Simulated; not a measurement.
# C3, between Au atomic chains under bias

Wanted: I(V), the voltage drop and T(E, V).

Program: an electronic-structure code. Level of theory: DFT PBE, plane waves, PAW; relaxation of a junction, electrodes held but for their tips, in the first sound run; inputs show where later runs differ. Results are calculated unless marked as measured.

**1. Set-up**

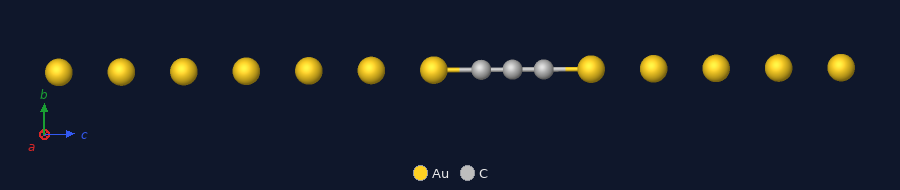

Start, viewed in part; gold yellow, carbon light grey. Drawn is a stretch of 33 Å of the 85 Å that the atoms span along c, seen along the normal of the bc plane.

The cell holds 35 atoms: 32 Au and 3 C. Cell: a = 6.000 Å, b = 6.000 Å, c = 98.543 Å, α = 90.0°, β = 90.0°, γ = 90.0°. Electrodes: Au atomic chain; the apex atoms were set 6.543 Å apart. Regions: lower lead, 16 atoms (16 Au); bridge, 3 atoms (3 C); upper lead, 16 atoms (16 Au). Vacuum lies along a, b and c.

**2. Relaxation of the scattering region**

The bridge and the electrodes' tips relax, while 28 atoms stay at the lead's spacing, so that the ends still repeat as a lead. The cutoff is set under the files' recommended one to save time.

input.yaml

```yaml
crystal:
  lattice:
    - [6.0, 0.0, 0.0]
    - [0.0, 6.0, 0.0]
    - [0.0, 0.0, 98.5432]
  atoms:
    - { symbol: Au, position: [0.5, 0.5, 0.0] }
    - { symbol: Au, position: [0.5, 0.5, 0.026384367] }
    - { symbol: Au, position: [0.5, 0.5, 0.052768735] }
    - { symbol: Au, position: [0.5, 0.5, 0.079153102] }
    - { symbol: Au, position: [0.5, 0.5, 0.10553747] }
    - { symbol: Au, position: [0.5, 0.5, 0.131921837] }
    - { symbol: Au, position: [0.5, 0.5, 0.158306205] }
    - { symbol: Au, position: [0.5, 0.5, 0.184690572] }
    - { symbol: Au, position: [0.5, 0.5, 0.21107494] }
    - { symbol: Au, position: [0.5, 0.5, 0.237459307] }
    - { symbol: Au, position: [0.5, 0.5, 0.263843675] }
    - { symbol: Au, position: [0.5, 0.5, 0.290228042] }
    - { symbol: Au, position: [0.5, 0.5, 0.31661241] }
    - { symbol: Au, position: [0.5, 0.5, 0.342996777] }
    - { symbol: Au, position: [0.5, 0.5, 0.369381145] }
    - { symbol: Au, position: [0.5, 0.5, 0.395765512] }
    - { symbol: C, position: [0.5, 0.5, 0.415772981], spin: 0.4 }
    - { symbol: C, position: [0.5, 0.5, 0.428965165], spin: 0.4 }
    - { symbol: C, position: [0.5, 0.5, 0.442157348], spin: 0.4 }
    - { symbol: Au, position: [0.5, 0.5, 0.462164817] }
    - { symbol: Au, position: [0.5, 0.5, 0.488549185] }
    - { symbol: Au, position: [0.5, 0.5, 0.514933552] }
    - { symbol: Au, position: [0.5, 0.5, 0.541317919] }
    - { symbol: Au, position: [0.5, 0.5, 0.567702287] }
    - { symbol: Au, position: [0.5, 0.5, 0.594086654] }
    - { symbol: Au, position: [0.5, 0.5, 0.620471022] }
    - { symbol: Au, position: [0.5, 0.5, 0.646855389] }
    - { symbol: Au, position: [0.5, 0.5, 0.673239757] }
    - { symbol: Au, position: [0.5, 0.5, 0.699624124] }
    - { symbol: Au, position: [0.5, 0.5, 0.726008492] }
    - { symbol: Au, position: [0.5, 0.5, 0.752392859] }
    - { symbol: Au, position: [0.5, 0.5, 0.778777227] }
    - { symbol: Au, position: [0.5, 0.5, 0.805161594] }
    - { symbol: Au, position: [0.5, 0.5, 0.831545962] }
    - { symbol: Au, position: [0.5, 0.5, 0.857930329] }
magnetization:
  spin_polarized: true
kpoints:
  mp_grid: { grid: [1, 1, 1] }
scf:
  occupations: { method: fermi_dirac, width: 0.1 }
hamiltonian:
  xc: pbe
relax:
  constraints:
    - { sites: [0, 1, 2, 3, 4, 5, 6, 7, 8, 9, 10, 11, 12, 13, 21, 22, 23, 24, 25, 26, 27, 28, 29, 30, 31, 32, 33, 34] }
  f_tol: 0.07
  max_steps: 30
basis:
  ecutwfc: "340 eV"
```

Launch:

```bash
dft run input.yaml --threads 4 --pin off --max-ram 16384MiB --backend cpu --events-out ev --progress --plain --runs-dir out
```

Planned after this: the sweep under bias.

Q: Predict the conductance at zero bias and current at +1.5 V.

The junction conducts 0.0139 G₀ at zero bias and carries 1.07 μA at 1.50 V. At 1.50 V the current is 0.66 times what the zero-bias conductance would give; over all biases of the sweep that ratio lies between 0.66 and 0.89. Of the 1.50 V, 1.50 V drops at the junction. The leads' misfit reaches 385 meV, above the few hundredths of an eV that the manual allows, so the currents are rough.

| Item | Value |
| --- | --- |
| conductance at zero bias | 0.0139 G₀ |
| current at +0.3 V | 0.266 μA |
| current at +0.6 V | 0.573 μA |
| current at +1 V | 0.934 μA |
| current at +1.5 V | 1.07 μA |

A wire screens slowly, so the current depends on the leads' length and the box width; neither was converged here. Transport is coherent and elastic here: the atoms are frozen, so scattering by vibrations plays no part. Spin-orbit coupling is left out, which matters for the bands of heavy atoms. A cutoff under the files' recommended one was taken to save time; its effect on T(E) was not tested here.

Measured cost of the runs behind these results (Au32C3, 35 atoms, k-mesh 1×1×1, cutoff 340 eV), all on 4 threads of Arm Neoverse V1, shared host:

| run | level | wall time |
| --- | --- | --- |
| relaxation of atoms | PBE, spin-polarised | 16 min |
| SCF and current under bias | PBE | 38 min |

[Logs are printed without paths, hosts, clocks, repeated set-up lines and the standing remarks that a program may print on its own settings, such as how far it seeks lower states.]

[Hosts, paths, dates, database ids (printed as entryN), source tags and the programs' standing remarks are cut or masked in the printed files.]
